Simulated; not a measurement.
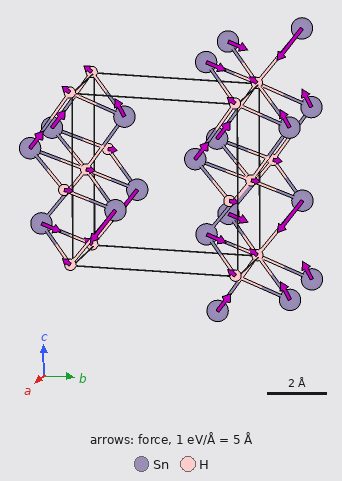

Starting geometry of solid Sn2H (a generated structure, set up in P1) (coarse preliminary run) with the computed forces as purple arrows. The picture is a ball-and-stick view of the cell of the calculation, seen slightly off an axis.

These are results of DFT PBE, scalar-relativistic, plane waves, PAW, not measurements.

Input
```yaml
crystal:
  lattice:
    - [-3.403181562, -0.0213714425, 0.0078840645]
    - [0.012943465, 0.0565397747, -5.7904858611]
    - [-0.0370164243, -6.0495557935, 0.0596505312]
  atoms:
    - { symbol: Sn, position: [0.4998659735, 0.2492127382, 0.8213313456] }
    - { symbol: Sn, position: [0.9961847631, 0.258972715, 0.3379043992] }
    - { symbol: Sn, position: [0.9943036058, 0.7432981226, 0.6650557514] }
    - { symbol: Sn, position: [0.5124291489, 0.7467110484, 0.1713642879] }
    - { symbol: H, position: [0.4847982917, 0.0144087573, 0.4984294799] }
    - { symbol: H, position: [1.012418217, 0.9873966185, 0.005914736] }
basis:
  ecutwfc: 420
kpoints:
  mp_grid: { grid: [6, 4, 4] }
hamiltonian:
  xc: pbe
scf:
  occupations: { method: gaussian, width: 0.2 }
  lower_state_search: "off"
output:
  forces: true
  stress: true
  eigenvalues: true
relax:
  adjacent_minimum: "off"
  f_tol: 0.025
  max_steps: 60
  cell: { stress_tol: 0.25 }
```

Command:
```bash
dft run input.yaml --threads 1 --pin off --max-ram 2560MiB --backend cpu --events-out ev --progress --plain --runs-dir out
```

**Is this structure relaxed? If not, where do the atoms go?**

It isn't relaxed: the largest force vector, on Sn2, is 0.29 eV/Å. The final displacements follow the starting forces only in part (cosine between the two patterns 0.31). The energy falls by 128 meV per atom in 9 accepted moves (10 points after the start). The largest force component goes from 0.23 to 0.019 eV/Å. Pressure: −0.23 GPa at the start and −0.02 GPa at the end. At 1 point the geometry stayed and the basis and grid were re-selected for the new cell (energy shift of 0.3 meV per atom at most each time). The largest moves relative to the cell, 1.29 Å, are those of H5 and H6. H6 goes along −b. Largest moves by element: H 1.29 Å, Sn 0.35 Å. Cell: a 3.403 → 3.511 Å (+3.2 %), b 5.791 → 5.455 Å (−5.8 %), c 6.050 → 6.320 Å (+4.5 %), α 91.1° → 90.2°, β 89.3° → 89.6°, γ 90.3° → 90.0°. Volume +1.5 %. Some distances before and after: Sn3–H5 2.503 → 3.484 Å, Sn1–H6 2.509 → 3.461 Å, Sn3–H5 (another image) 2.573 → 3.499 Å, Sn1–H6 (another image) 2.594 → 3.487 Å. The space group, which depends on the tolerance, stays P1 (No. 1). The run took 4.1 min on 1 thread of Arm Neoverse V1, with other jobs on the host, peak memory 0.44 GiB.
